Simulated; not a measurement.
# H2O on Al(100), hollow start, 2x2 cell: work function, bands and core levels, part 3 of 4

Wanted: core-level shifts and unfolded surface bands for H2O on Al(100), hollow start, 2x2 cell.

DFT, PBE, plane-wave PAW, default files, scalar-relativistic.

So far, work function, upper face (eV): step 2 (the clean face) 4.27; step 3 (relaxation) 3.33.

### Step 4. Layer-resolved bands, DOS and potential

The main run: bands along the zone's path, each state's share in the top and middle regions, the DOS and the planar potential. The cell holds 4 small cells, so the bands are unfolded.

input.yaml

```yaml
crystal:
  lattice:
    - [5.713422792, 0.0, 0.0]
    - [0.0, 5.713422792, 0.0]
    - [0.0, 0.0, 24.78]
  atoms:
    - { symbol: H, position: [0.4759680226, 0.2194848513, 0.7243261334] }
    - { symbol: H, position: [0.2822618901, 0.0287206864, 0.7243755037] }
    - { symbol: O, position: [0.4529635988, 0.0491117205, 0.7217471734] }
    - { symbol: Al, position: [-0.0100093646, -0.0029333571, 0.6284186855] }
    - { symbol: Al, position: [0.498267088, 0.0020850618, 0.6348194709] }
    - { symbol: Al, position: [0.0014629134, 0.4984429113, 0.6305078937] }
    - { symbol: Al, position: [0.5028039355, 0.5106780263, 0.628413998] }
    - { symbol: Al, position: [0.2507198719, 0.2493752514, 0.5481772675] }
    - { symbol: Al, position: [0.7491632994, 0.2505622121, 0.5471997254] }
    - { symbol: Al, position: [0.2494857223, 0.7508876243, 0.5471508277] }
    - { symbol: Al, position: [0.750462454, 0.7496202383, 0.546304912] }
    - { symbol: Al, position: [0.0, 0.0, 0.465698144] }
    - { symbol: Al, position: [0.5, 0.0, 0.465698144] }
    - { symbol: Al, position: [0.0, 0.5, 0.465698144] }
    - { symbol: Al, position: [0.5, 0.5, 0.465698144] }
    - { symbol: Al, position: [0.25, 0.25, 0.384180791] }
    - { symbol: Al, position: [0.75, 0.25, 0.384180791] }
    - { symbol: Al, position: [0.25, 0.75, 0.384180791] }
    - { symbol: Al, position: [0.75, 0.75, 0.384180791] }
    - { symbol: Al, position: [0.0, 0.0, 0.302663438] }
    - { symbol: Al, position: [0.5, 0.0, 0.302663438] }
    - { symbol: Al, position: [0.0, 0.5, 0.302663438] }
    - { symbol: Al, position: [0.5, 0.5, 0.302663438] }
kpoints:
  mp_grid: { grid: [8, 8, 1] }
scf:
  occupations: { method: fermi_dirac, width: 0.05 }
  n_extra_bands: 24
hamiltonian:
  xc: pbe
  pseudopotentials: { kind: paw }
output:
  forces: true
  write_potential: true
  volumetric_format: []
  efg: { contact_densities: true }
  dos:
    projected:
      site_lists:
        adsorbate: [0, 1, 2]
        layer_1: [3, 4, 5, 6]
        layer_2: [7, 8, 9, 10]
        layer_3: [11, 12, 13, 14]
        other_layers: [15, 16, 17, 18, 19, 20, 21, 22]
    de: 0.05
    e_range: [-30, 12]
    method: { smearing: { sigma: 0.15, scheme: gaussian } }
  eigenstates:
    kpoints:
      - [0.0, 0.0, 0.0]
      - [-0.07142857, -0.07142857, 0.0]
      - [-0.14285714, -0.14285714, 0.0]
      - [-0.21428571, -0.21428571, 0.0]
      - [-0.28571429, -0.28571429, 0.0]
      - [-0.35714286, -0.35714286, 0.0]
      # [... 24 more points ...]
      - [0.0, -0.2, 0.0]
      - [0.0, -0.1, 0.0]
    e_range: [-8.0, 4.0]
    unfold:
      supercell_matrix: [[2, 0, 0], [0, 2, 0], [0, 0, 1]]
      layers:
        axis: 3
        edges: [0.141243, 0.412025, 0.412125, 0.591397, 0.591497, 0.885794]
efield:
  axis: 3
  dipole_correction: true
```

The run is started by

```
> dft run input.yaml --threads 4 --pin off --max-ram 12288MiB --backend cpu --events-out ev --progress --plain --runs-dir out
```

Numbers of over 12 decimals in the logs are rounded to 6 here.

The program printed:

```text
[...]
Crystal: 23 atoms, lattice volume = 808.898 Å³
Basis set: ecut = 420 eV, 15903 PW (Γ), exchange–correlation on 80×80×360 points (8 copies of the dense FFT grid, shifted against one another)
Bands: 58, of which v1, the nominal top of the filled ones, is band 34 counted from 1 (33 counted from 0)
Symmetry: 1 space group operations
[...]
k-points: 34 of 64 (time reversal used)
[...]
SCF iter   1: F=—  HF=-11345.664499 eV  |F-HF|=—  |Δ(HF+E_count)|=         —  Δρ=1.49e-3  dr2=2.32e-1  ethr=1.77e-3  p=0.113 e·Å  D=2.53e-2 V/Å  ΔV_dip=-0.63 eV  dr2_dipole=9.82e-2  V_vac-E_F(+/−)=3.50/4.13 eV  ⟨swp⟩=8.9  Hψ=11811  notcnv=0  defer=182
[...]
SCF iter   7: F=-11345.655126 eV  HF=-11345.655126 eV  |F-HF|=7.98e-9  |Δ(HF+E_count)|=   2.11e-7  Δρ=8.57e-7  dr2=1.58e-8  ethr=1.47e-10  p=0.181 e·Å  D=4.06e-2 V/Å  ΔV_dip=-1.01 eV  dr2_dipole=2.78e-10  V_vac-E_F(+/−)=3.29/4.29 eV  ⟨swp⟩=49.4  Hψ=23184  notcnv=0
SCF 1 converged in 7 iterations: F = -11345.655126 eV  dr2 = 1.58e-8
[...]
efield: sawtooth ramp at fractional position 0.9635 (kept from the solve that this one continues, or follows in the run), width 0.1000; the density the first Hamiltonian is built on has a dipole p = 0.181 e·Å; the dipole correction subtracts the counter field D = 4.06e-2 V/Å, which shifts the + side's vacuum level by -1.01 eV against the − side's; the planar-averaged density in the ramp window peaks in size at 3.9e-6 e/Å³
[...]
SCF converged after 7 iterations
Free energy (F): -11345.655126 eV
[...]
Internal energy: -11345.574630 eV  (E = F + TS)
E sigma→0 (E₀):  -11345.614878 eV
Entropy (-TS):   -0.080496 eV (-3.500 meV/atom)
Fermi energy:    1.244986 eV
Dipole field:    D = 0.040607 V/Å  (p = 0.181525 e·Å, saw-weighted, corrected)
Work function:   Φ+ = 3.2884 eV   Φ− = 4.2947 eV
[...]
--- Forces (eV/Å), atoms counted from 1 ---
  atom   1  H      0.00254956    -0.00318913     0.00090677
  atom   2  H      0.00655334    -0.00171706     0.00246718
  atom   3  O     -0.00997349     0.00290371     0.02288263
  atom   4  Al     0.00289449     0.00388543    -0.03586378
  atom   5  Al     0.00172098    -0.00044323    -0.02785692
  atom   6  Al     0.00633529    -0.00675737    -0.00705374
  atom   7  Al    -0.00299352    -0.00303692    -0.03760627
  atom   8  Al    -0.00141984     0.00088307     0.10305981
  atom   9  Al     0.00220080    -0.00680808     0.10378165
  atom  10  Al     0.00683460    -0.00171651     0.10404205
  atom  11  Al    -0.00544046     0.00522130     0.10225648
  atom  12  Al     0.02547803     0.02540047    -0.03433955
  atom  13  Al    -0.01489326     0.01564209     0.04244953
  atom  14  Al     0.01354948    -0.01418206     0.01213718
  atom  15  Al    -0.02359549    -0.02628581    -0.03420405
  atom  16  Al     0.00152898    -0.00146886     0.03668542
  atom  17  Al    -0.00569158     0.00706548     0.03494432
  atom  18  Al    -0.00710785     0.00573850     0.03502894
  atom  19  Al     0.00281332    -0.00262819     0.03824776
  atom  20  Al    -0.00134469    -0.00128768    -0.12529471
  atom  21  Al    -0.00078452     0.00077979    -0.09032460
  atom  22  Al    -0.00053026     0.00048213    -0.12106878
  atom  23  Al     0.00135802     0.00153616    -0.12530340
  max |Σ_I F_I| component: 4.19e-5 eV/Å
--- PAW observables at the nuclei: V_zz in 10²¹ V/m², potentials from the cell's mean, atoms counted from 1 ---
  atom   1  H  V_zz =    +3.740941   η = 0.0985   by run symmetry: allowed
            electrostatic potential = -31.297022 V   contact ρ = 2.933208 e/Å³
  atom   2  H  V_zz =    +3.739952   η = 0.0985   by run symmetry: allowed
            electrostatic potential = -31.296283 V   contact ρ = 2.933046 e/Å³
  atom   3  O  V_zz =   -13.389773   η = 0.8032   by run symmetry: allowed
            electrostatic potential = -612.891190 V   contact ρ = 2157.073635 e/Å³
  atom   4  Al V_zz =    -0.506893   η = 0.6236   by run symmetry: allowed
            electrostatic potential = -1221.844343 V   contact ρ = 10089.097138 e/Å³
  atom   5  Al V_zz =    +1.802563   η = 0.0465   by run symmetry: allowed
            electrostatic potential = -1221.004094 V   contact ρ = 10088.299322 e/Å³
  atom   6  Al V_zz =    +1.017250   η = 0.0671   by run symmetry: allowed
            electrostatic potential = -1221.579321 V   contact ρ = 10089.806632 e/Å³
  atom   7  Al V_zz =    -0.507240   η = 0.6103   by run symmetry: allowed
            electrostatic potential = -1221.845177 V   contact ρ = 10089.100693 e/Å³
  atom   8  Al V_zz =    +0.221724   η = 0.4441   by run symmetry: allowed
            electrostatic potential = -1221.571170 V   contact ρ = 10086.858033 e/Å³
  atom   9  Al V_zz =    +0.347712   η = 0.6213   by run symmetry: allowed
            electrostatic potential = -1221.601260 V   contact ρ = 10086.932340 e/Å³
  atom  10  Al V_zz =    +0.351978   η = 0.6172   by run symmetry: allowed
            electrostatic potential = -1221.602872 V   contact ρ = 10086.934634 e/Å³
  atom  11  Al V_zz =    +0.390975   η = 0.3092   by run symmetry: allowed
            electrostatic potential = -1221.633030 V   contact ρ = 10086.959088 e/Å³
  atom  12  Al V_zz =    +0.113002   η = 0.0589   by run symmetry: allowed
            electrostatic potential = -1221.745548 V   contact ρ = 10087.153175 e/Å³
  atom  13  Al V_zz =    +0.299493   η = 0.0344   by run symmetry: allowed
            electrostatic potential = -1221.687631 V   contact ρ = 10087.076777 e/Å³
  atom  14  Al V_zz =    +0.129162   η = 0.0637   by run symmetry: allowed
            electrostatic potential = -1221.737947 V   contact ρ = 10086.983966 e/Å³
  atom  15  Al V_zz =    +0.113767   η = 0.0449   by run symmetry: allowed
            electrostatic potential = -1221.745581 V   contact ρ = 10087.152397 e/Å³
  atom  16  Al V_zz =    -0.179644   η = 0.0071   by run symmetry: allowed
            electrostatic potential = -1221.644368 V   contact ρ = 10086.774551 e/Å³
  atom  17  Al V_zz =    -0.191122   η = 0.0996   by run symmetry: allowed
            electrostatic potential = -1221.646954 V   contact ρ = 10086.782332 e/Å³
  atom  18  Al V_zz =    -0.191872   η = 0.1014   by run symmetry: allowed
            electrostatic potential = -1221.647024 V   contact ρ = 10086.782246 e/Å³
  atom  19  Al V_zz =    -0.207367   η = 0.0778   by run symmetry: allowed
            electrostatic potential = -1221.648589 V   contact ρ = 10086.780368 e/Å³
  atom  20  Al V_zz =    +1.073225   η = 0.0569   by run symmetry: allowed
            electrostatic potential = -1221.648273 V   contact ρ = 10089.689476 e/Å³
  atom  21  Al V_zz =    +1.074457   η = 0.0098   by run symmetry: allowed
            electrostatic potential = -1221.651002 V   contact ρ = 10089.681870 e/Å³
  atom  22  Al V_zz =    +0.966818   η = 0.0038   by run symmetry: allowed
            electrostatic potential = -1221.655347 V   contact ρ = 10089.667269 e/Å³
  atom  23  Al V_zz =    +1.072759   η = 0.0572   by run symmetry: allowed
            electrostatic potential = -1221.648257 V   contact ρ = 10089.690006 e/Å³
--- Band table (eV; the first three rows and the last of 34) ---
  k-point 0: bands = [... 30 lower, -0.0722, 0.0015, 0.6934, 0.8655, 0.8698, 1.1419, 1.1421, 1.4381, ... 20 higher]
  k-point 1: bands = [... 30 lower, 0.3307, 0.4024, 0.5807, 0.6202, 0.6796, 1.3603, 1.3808, 1.7288, ... 20 higher]
  k-point 2: bands = [... 30 lower, -0.3023, -0.1302, 1.2422, 1.3567, 1.5676, 1.6231, 1.7693, 1.7855, ... 20 higher]
  k-point 33: bands = [... 30 lower, 1.1609, 1.5350, 1.5421, 1.5459, 1.6003, 1.6278, 2.1351, 2.1416, ... 20 higher]
```

Run time: 1.8 min. Hardware: 4 threads of AMD EPYC 7R32 (Zen 2), shared host; peak memory 2.5 GiB; 7.1 min of CPU time.

Numbers from this step:

```
free energy                                    : -11345.6551 eV
energy at zero smearing                        : -11345.6149 eV
smearing term TS                               : 0.08050 eV
Fermi energy                                   : 1.245 eV
share of occupied states in no projected shell : 0.0139 of the occupied states in the window
DOS at the Fermi level                         : 9.615 states/eV/cell
work function, upper face                      : 3.289 eV
work function, lower face                      : 4.295 eV
```

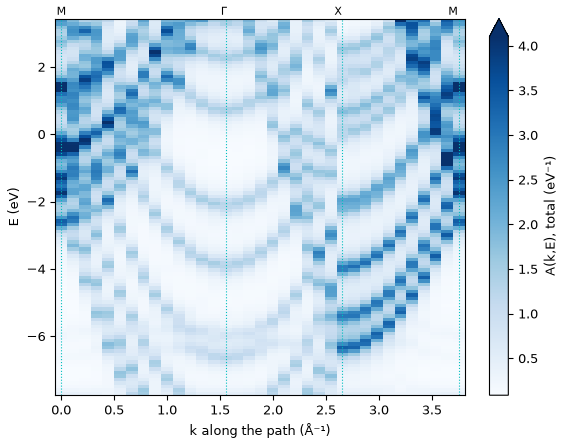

A(k,E), total over k along the path and E. Zero: Fermi level.

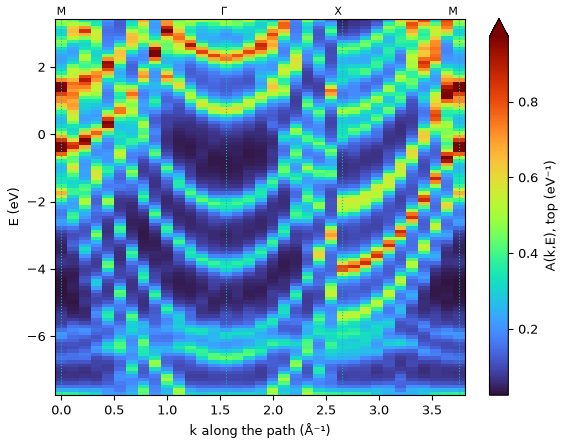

A(k,E), top over k along the path and E. Zero: Fermi level.

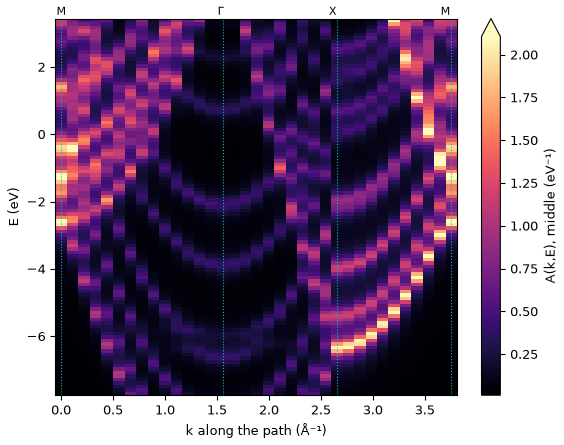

A(k,E), middle over k along the path and E. Zero: Fermi level.

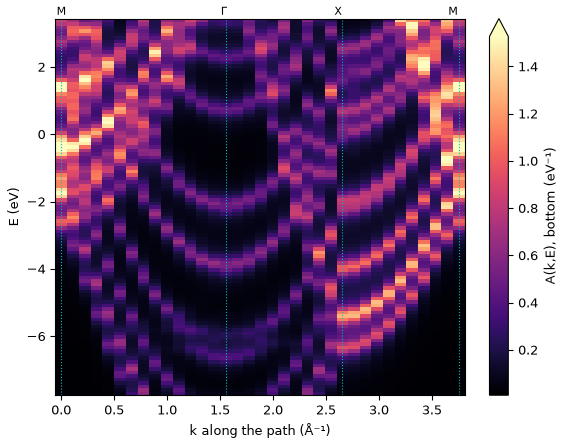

A(k,E), bottom over k along the path and E. Zero: Fermi level.

Peaks of A(k,E) at the labelled points: for each region the eleven nearest the zero at most, each over 6 % of that point's highest, less those above the energy where the solved bands run out; weight and spread sum the levels within three half widths or 0.3 eV, so near peaks share levels. Peaks of the spectral function, the first 40 of 96 rows:

| point | weight on | E (eV) | A (1/eV) | weight near the peak | rms spread of levels (eV) |
| --- | --- | --- | --- | --- | --- |
| M | total | -2.62 | 3.49 | 2.026 | 0.066 |
| M | total | -1.74 | 4.026 | 4.026 | 0.239 |
| M | total | -1.3 | 3.995 | 3.981 | 0.235 |
| M | total | -0.4 | 4.988 | 4.002 | 0.166 |
| M | total | 1.4 | 4.866 | 4.03 | 0.229 |
| M | total | 2.74 | 1.853 | 1.806 | 0.307 |
| M | total | 3.36 | 2.523 | 3.026 | 0.199 |
| M | top | -6.64 | 0.159 | 0.081 | 0.056 |
| M | top | -5.96 | 0.216 | 0.134 | 0.169 |
| M | top | -2.6 | 0.224 | 0.128 | 0.225 |
| M | top | -1.74 | 0.672 | 0.496 | 0.209 |
| M | top | -0.38 | 1.217 | 0.948 | 0.161 |
| M | top | 1 | 0.726 | 1.08 | 0.229 |
| M | top | 1.4 | 1.286 | 1.078 | 0.235 |
| M | top | 2.74 | 0.476 | 0.415 | 0.324 |
| M | top | 3.36 | 0.496 | 0.634 | 0.189 |
| M | middle | -2.62 | 2.228 | 1.318 | 0.019 |
| M | middle | -1.72 | 1.672 | 2.078 | 0.228 |
| M | middle | -1.28 | 2.437 | 2.074 | 0.226 |
| M | middle | -0.4 | 1.968 | 1.514 | 0.16 |
| M | middle | 1.4 | 1.774 | 1.461 | 0.224 |
| M | middle | 2.76 | 0.656 | 0.842 | 0.283 |
| M | middle | 3.34 | 1.18 | 1.541 | 0.366 |
| M | bottom | -2.62 | 1.037 | 0.578 | 0.026 |
| M | bottom | -1.74 | 1.683 | 1.449 | 0.225 |
| M | bottom | -1.3 | 1.231 | 1.445 | 0.224 |
| M | bottom | -0.4 | 1.807 | 1.538 | 0.173 |
| M | bottom | 1.4 | 1.803 | 1.49 | 0.229 |
| M | bottom | 2.74 | 0.722 | 0.622 | 0.293 |
| Γ | total | -6.64 | 1.268 | 0.795 | 0.083 |
| Γ | total | -5.96 | 0.813 | 0.514 | 0.19 |
| Γ | total | -3.92 | 1.261 | 0.959 | 0.102 |
| Γ | total | -2.06 | 1.252 | 0.979 | 0.115 |
| Γ | total | 0.74 | 1.469 | 0.966 | 0.153 |
| Γ | total | 2.28 | 1.48 | 1.029 | 0.158 |
| Γ | total | 3.34 | 1.556 | 1.004 | 0.154 |
| Γ | top | -6.64 | 0.443 | 0.267 | 0.072 |
| Γ | top | -5.96 | 0.329 | 0.206 | 0.188 |
| Γ | top | -3.94 | 0.345 | 0.259 | 0.101 |
| Γ | top | -2.06 | 0.367 | 0.287 | 0.121 |

The DOS has structure finer than the step of the table below, so its rows give means over 2 eV, whole bins alone (the curve runs from -25.2 to 3.12 eV). Peaks (eV: height): total -0.7: 10.3, 0.6: 10.5, 1.6: 14.5, 2.5: 13.5; Al 3p -0.7: 7.20, 0.7: 7.43, 1.6: 9.64, 2.5: 7.92; Al 3s -3.9: 2.97, -2.9: 3.24, 1.7: 3.52, 2.5: 2.99; O 2p -10.9: 4.71, -7.8: 3.27, -6.2: 1.63; H 1s -23.2: 1.55, -10.9: 1.87, -7.8: 0.270, 2.6: 0.513.

DOS against E, zero at the Fermi level; means over each step; values in states/eV/cell:

| E (eV) | total | Al 3p | Al 3s | O 2p | H 1s | O 2s |
| --- | --- | --- | --- | --- | --- | --- |
| -24 | 0.952 | 0.0213 | 0.00481 | 0.0285 | 0.214 | 0.675 |
| -22 | 0.0483 | 0.00108 | 2.4e-4 | 0.00144 | 0.0109 | 0.0342 |
| -20 | 0 | 0 | 0 | 0 | 0 | 0 |
| -18 | 0 | 0 | 0 | 0 | 0 | 0 |
| -16 | 0 | 0 | 0 | 0 | 0 | 0 |
| -14 | 0 | 0 | 0 | 0 | 0 | 0 |
| -12 | 0.0946 | 0.00125 | 0.00189 | 0.0643 | 0.0255 | 0 |
| -10 | 2.79 | 0.931 | 0.948 | 0.636 | 0.250 | 9.1e-5 |
| -8 | 4.91 | 2.52 | 1.46 | 0.783 | 0.0614 | 0.0679 |
| -6 | 6.07 | 3.41 | 1.79 | 0.800 | 0.00528 | 0.0313 |
| -4 | 6.55 | 4.22 | 2.15 | 0.0926 | 0.00236 | 0.00306 |
| -2 | 8.22 | 5.63 | 2.36 | 0.0493 | 0.00964 | 0.00951 |
| 0 | 8.98 | 6.17 | 2.30 | 0.0391 | 0.0348 | 0.0168 |
| 2 | 10.5 | 6.54 | 2.49 | 0.0571 | 0.230 | 0.0512 |

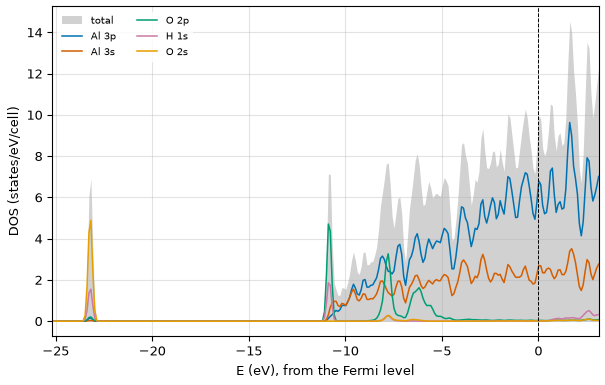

DOS against E.

This run's widths, added to any smearing of the DOS itself: Gaussian 0.35 eV, Lorentzian 0.2 eV plus 0.08 an eV of depth. Table of intensity by binding energy, zero at the Fermi level; values in % of the maximum within 13 eV:

| binding energy (eV) | 21.2 eV | 100 eV | 1486.7 eV | 2150 eV | 8047.8 eV |
| --- | --- | --- | --- | --- | --- |
| 0 | 9.92 | 20.3 | 49.7 | 49.0 | 47.7 |
| 2 | 18.7 | 37.4 | 93.8 | 92.9 | 91.2 |
| 4 | 22.6 | 37.0 | 89.2 | 89.3 | 89.5 |
| 6 | 83.8 | 88.9 | 79.7 | 77.6 | 74.4 |
| 8 | 90.2 | 90.4 | 70.0 | 67.4 | 63.0 |
| 10 | 37.8 | 32.0 | 34.0 | 34.0 | 34.3 |
| 12 | - | 14.4 | 6.31 | 5.95 | 5.45 |
| 14 | - | 3.30 | 2.55 | 2.42 | 2.17 |
| 16 | - | 2.01 | 2.10 | 1.96 | 1.63 |
| 18 | - | 2.09 | 2.71 | 2.49 | 1.90 |
| 20 | - | 3.80 | 5.62 | 5.08 | 3.65 |
| 22 | - | 15.3 | 23.9 | 21.4 | 15.0 |
| 24 | - | 22.5 | 35.1 | 31.6 | 22.0 |

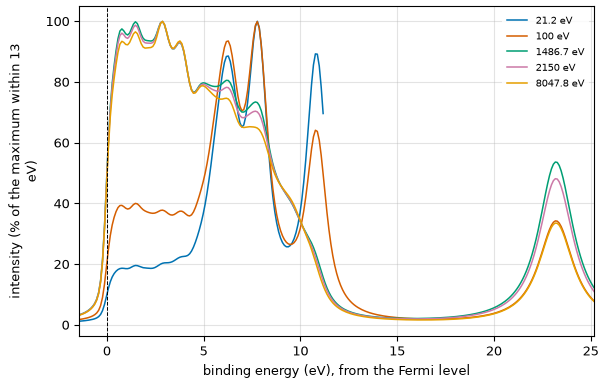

Intensity against binding energy.

Maxima picked by a test of local sharpness, so broad peaks and shoulders can be missing; peaks within 0.45 eV of a curve's cut are left out. Valence peaks, by row:

| photon energy (eV) | binding energy (eV) | height (% of the maximum within 13 eV) | main shell | its share (%) |
| --- | --- | --- | --- | --- |
| 21.2 | 7.75 | 100 | O 2p | 86.94 |
| 21.2 | 6.25 | 88.75 | O 2p | 88.94 |
| 21.2 | 1.5 | 19.58 | Al 3s | 38.8 |
| 100 | 23.2 | 34.3 | O 2s | 92.7 |
| 100 | 10.8 | 64.33 | O 2p | 90.73 |
| 100 | 7.75 | 100 | O 2p | 76.78 |
| 100 | 6.25 | 93.68 | O 2p | 74.41 |
| 100 | 3.8 | 37.49 | Al 3p | 42.12 |
| 100 | 2.85 | 37.81 | Al 3p | 47.58 |
| 100 | 1.5 | 40.04 | Al 3p | 54.65 |
| 100 | 0.75 | 39.41 | Al 3p | 58.12 |
| 1487 | 23.2 | 53.72 | O 2s | 98.85 |
| 1487 | 7.7 | 73.44 | Al 3s | 65.71 |
| 1487 | 6.2 | 80.6 | Al 3s | 73.14 |
| 1487 | 5 | 79.72 | Al 3s | 81.16 |
| 1487 | 3.75 | 93.08 | Al 3s | 83.2 |
| 1487 | 2.85 | 100 | Al 3s | 82.73 |
| 1487 | 1.5 | 99.84 | Al 3s | 78.96 |
| 1487 | 0.75 | 97.51 | Al 3s | 77.71 |
| 2150 | 23.2 | 48.22 | O 2s | 98.88 |
| 2150 | 7.65 | 70.38 | Al 3s | 72.53 |
| 2150 | 6.2 | 78.27 | Al 3s | 79.55 |
| 2150 | 4.95 | 79.28 | Al 3s | 86.4 |
| 2150 | 3.75 | 93.22 | Al 3s | 87.77 |
| 2150 | 2.85 | 100 | Al 3s | 87.39 |
| 2150 | 1.5 | 98.72 | Al 3s | 84.33 |
| 2150 | 0.75 | 96.09 | Al 3s | 83.36 |
| 8048 | 23.2 | 33.58 | O 2s | 98.72 |
| 8048 | 4.95 | 78.79 | Al 3s | 95.73 |
| 8048 | 3.75 | 93.54 | Al 3s | 96.21 |
| 8048 | 2.85 | 100 | Al 3s | 96.07 |
| 8048 | 1.5 | 96.53 | Al 3s | 94.78 |
| 8048 | 0.8 | 93.43 | Al 3s | 94.51 |

The planar mean, electrostatic potential oscillates, so the rows of the table below give means over windows of 2.5 Å about each position, cut where the curve ends. Its maxima inside the range that stand out by 2 % of the span (Å: eV): 1.7: 4.29, 8.5: -2.12, 10.6: -2.19, 12.5: -2.10, 14.6: -1.81, 17.2: 2.34. Its minima: 7.6: -5.91, 9.5: -6.11, 11.6: -6.05, 13.5: -6.12, 15.6: -5.91, 17.9: -0.670.

From the Fermi level. Planar mean, electrostatic potential against z; means over each step:

| z (Å) | planar mean, electrostatic potential (eV) |
| --- | --- |
| 0.0 | 3.91 |
| 2.5 | 4.29 |
| 5.0 | 3.95 |
| 7.5 | -3.51 |
| 10.0 | -4.70 |
| 12.5 | -4.92 |
| 15.0 | -4.57 |
| 17.5 | 0.791 |
| 20.0 | 3.24 |
| 22.5 | 3.29 |

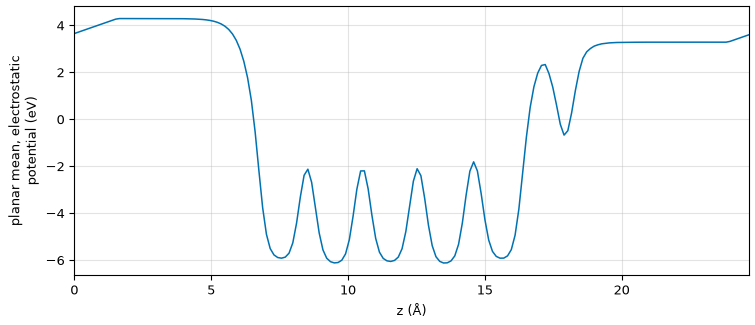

Planar mean, electrostatic potential, plotted against z.

(Part 3 of 4 ends here.)

[Logs are printed without paths, hosts, clocks, repeated set-up lines and the standing remarks that a program may print on its own settings, such as how far it seeks lower states.]

[Hosts, paths, dates, database ids (printed as entryN), source tags and the programs' standing remarks are cut or masked in the printed files.]

[Maps of the electrostatic potential energy from the program leave out the sawtooth potential of an applied field or a dipole correction, so their vacuum need not be flat; work functions include it.]
